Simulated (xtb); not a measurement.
# doublet [VHO2F2]+ at GFN2-xTB

We compute a structure relaxation of doublet [VHO2F2]+. 

The calculation is run with xtb 6.7.1.

2 further runs of the same task are left out: 2 set aside as unsound or not needed.

## 1. Starting point

[VHO2F2]+ has 6 atoms, charge +1, and is taken as a doublet. As SMILES of the parent species, `[O]=[V]([OH])([F])[F]`. The shape is that of a PBE0-D4/def2-TZVP optimisation. This is one conformer, not always the lowest. That shape belongs to the parent species and isn't relaxed for this state. The run starts from this shape.

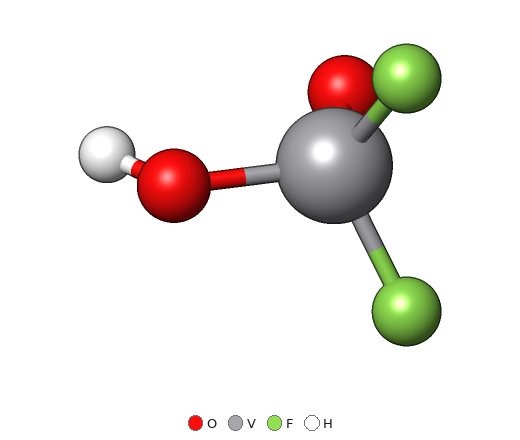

The structure, seen from a chosen angle (oxygen red, vanadium grey, fluorine green, hydrogen white).

## 2. A structure relaxation at GFN2-xTB

The input, start.xyz:

```xyz
6

O     -1.305300    -0.128400     0.919300
V     -0.290000     0.188500    -0.203700
O      1.240700    -0.516700     0.229200
F     -0.853200    -0.493300    -1.682400
F     -0.128000     1.897400    -0.352000
H      1.377800    -1.011400     1.043400
```

Launch:

```sh
xtb start.xyz -o normal -c 1 -u 1 --norestart > out.txt 2> xtb.err
```

What it wrote:

```text
* xtb version 6.7.1
[...]
          :  # basis functions                  27          :
[...]
          :  # electrons                        31          :
[...]
          :  Hamiltonian                  GFN2-xTB          :
[...]
          :  net charge                          1          :
          :  unpaired electrons                  1          :
[...]
   *** convergence criteria satisfied after 38 iterations ***
[...]
   *** GEOMETRY OPTIMIZATION CONVERGED AFTER 14 ITERATIONS ***
[...]
   *** convergence criteria satisfied after 3 iterations ***
[...]
         ::                     SUMMARY                     ::
         :::::::::::::::::::::::::::::::::::::::::::::::::::::
         :: total energy             -19.528427531467 Eh    ::
         :: gradient norm              0.000301362133 Eh/a0 ::
         :: HOMO-LUMO gap              4.431504982034 eV    ::
         ::.................................................::
         :: SCC energy               -19.612799202708 Eh    ::
         :: -> isotropic ES            0.170992782405 Eh    ::
         :: -> anisotropic ES         -0.004005635536 Eh    ::
         :: -> anisotropic XC         -0.002714551761 Eh    ::
         :: -> dispersion             -0.002283929767 Eh    ::
         :: repulsion energy           0.084371671241 Eh    ::
         :: add. restraining           0.000000000000 Eh    ::
         :: total charge               1.000000000000 e     ::
         :::::::::::::::::::::::::::::::::::::::::::::::::::::
[...]
        16        1.0301           -0.7762877             -21.1239 (HOMO)
        17                         -0.6134328             -16.6924 (LUMO)
[...]
     #   Z          covCN         q      C6AA      α(0)
     1   8 O        0.738     0.010    15.012     5.192
     2  23 V        2.829     0.685   175.321    29.132
     3   8 O        1.540    -0.165    16.877     5.542
     4   9 F        0.675    -0.001     9.386     3.617
     5   9 F        0.675    -0.001     9.386     3.617
     6   1 H        0.805     0.472     0.372     0.958
[...]
     #   Z sym  total        # sym  WBO       # sym  WBO       # sym  WBO
 ---------------------------------------------------------------------------
     1   8 O    2.414 --     2 V    1.940     3 O    0.198     5 F    0.137
                             4 F    0.137
     2  23 V    6.283 --     1 O    1.940     3 O    1.591     5 F    1.355
                             4 F    1.355
     3   8 O    2.724 --     2 V    1.591     6 H    0.731     1 O    0.198
                             5 F    0.102     4 F    0.102
     4   9 F    1.673 --     2 V    1.355     1 O    0.137     3 O    0.102
     5   9 F    1.673 --     2 V    1.355     1 O    0.137     3 O    0.102
     6   1 H    0.777 --     3 O    0.731
 ---------------------------------------------------------------------------
[...]
molecular dipole:
                 x           y           z       tot (Debye)
 q only:        0.803      -0.490       0.400
   full:        1.211      -0.387      -0.009       3.232
molecular quadrupole (traceless):
[...]
          | TOTAL ENERGY              -19.528427531467 Eh   |
          | GRADIENT NORM               0.000301362133 Eh/α |
          | HOMO-LUMO GAP               4.431504982034 eV   |
           -------------------------------------------------
[...]
```

Standard error:

```text
normal termination of xtb
```

It took 0.078 s on 1 thread of Intel Xeon Platinum 8375C at 2.90GHz (Ice Lake), shared host.

The path in brief:

```
step  energy from the first frame kept (eV)
   0                                 0.0000
   1                                -0.2476
   2                                -0.5764
   3                                -0.6937
   4                                -0.7315
   5                                -0.7814
   6                                -0.7992
   7                                -0.8255
   8                                -0.8361
   9                                -0.8413
  10                                -0.8431
  11                                -0.8439
  12                                -0.8440
  13                                -0.8441
```

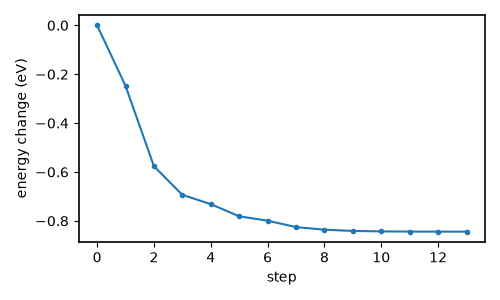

Energy along the run.

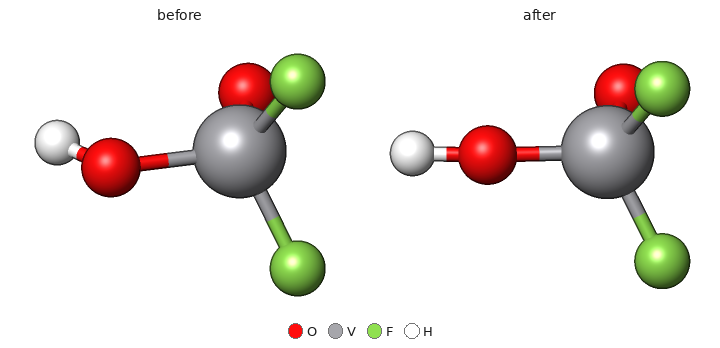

Before and after, at one scale.

After the run. Bond lengths: O1–V2 1.557 Å, V2–O3 1.575 Å, V2–F4 1.606 Å, V2–F5 1.606 Å, O3–H6 0.986 Å. Angles: O1–V2–O3 100.6°, O1–V2–F4 108.1°, O1–V2–F5 108.1°, O3–V2–F4 115.3°, O3–V2–F5 115.3°, F4–V2–F5 108.7°, V2–O3–H6 174.8°.

## 3. Results

At GFN2-xTB:

| quantity | value |
| --- | --- |
| total energy at the end | -19.52843 Eh |
| HOMO energy (partly filled) | -21.12 eV |
| LUMO energy | -16.69 eV |
| dispersion energy | -6.00 kJ/mol |
| mean polarisability (D4 model) | 48.1 bohr³ |

**Reading.** At the final geometry: Bond lengths: O1–V2 1.557 Å, V2–O3 1.575 Å, V2–F4 1.606 Å, V2–F5 1.606 Å, O3–H6 0.986 Å. Angles: O1–V2–O3 100.6°, O1–V2–F4 108.1°, O1–V2–F5 108.1°, O3–V2–F4 115.3°, O3–V2–F5 115.3°, F4–V2–F5 108.7°, V2–O3–H6 174.8°. The optimisation took 14 steps and changed the energy by -0.844 eV. Mulliken charges run from -0.16 on O3 to +0.68 on V2.
